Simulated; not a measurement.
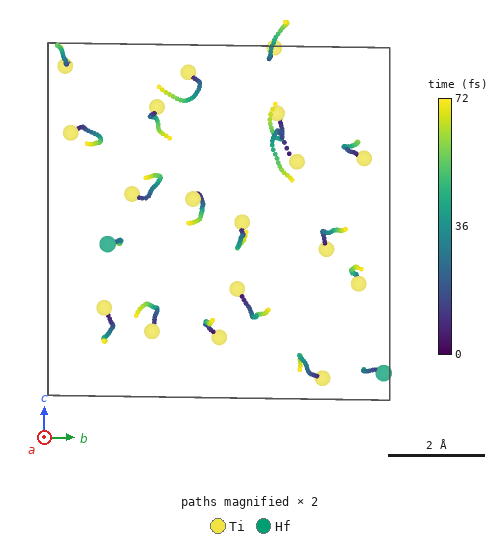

Molecular dynamics of an amorphous cell of composition HfTi₉ (20 atoms in the cell), 72 fs long. Dots mark each atom's position at evenly spaced times, coloured by time; spheres stand at the starting positions. The excursions are magnified 2 times. Seen along the a axis in the simulation cell.

Theory: DFT PBE, scalar-relativistic, plane waves, PAW. Settings: plane-wave cutoff 320 eV; k-point mesh 1 × 1 × 1; Fermi-Dirac smearing 0.25 eV; volume 1.05 times that of the reference cell; set temperature 2900 K; time step 3 fs.

> What do the traces tell about the motion?

Root-mean-square distances from the starting positions over the second half, with the common drift of all atoms taken out: Ti 0.32 Å, Hf 0.29 Å. The run lasts only 72 fs, too short to tell vibration from diffusion. Over the second half the temperature averages 2277 K (spread ±489 K). The potential energy still changes at the end, so equilibrium isn't shown. The potential energy in the second half lies on average 179 meV per atom above the first frame. The mean pressure there is 1.6 GPa.

Limits of the set-up: the k-point mesh may be coarse for a cell with partly filled bands; the cutoff lies below the recommended one; the periodic images lie only 7.2 Å apart, so the values are limited by the cell's size.

The run took 2.2 min on 2 threads of Intel(R) Xeon(R) Platinum 8175M CPU @ 2.50GHz (Skylake/Cascade Lake), with other jobs on the host, peak memory 0.69 GiB.
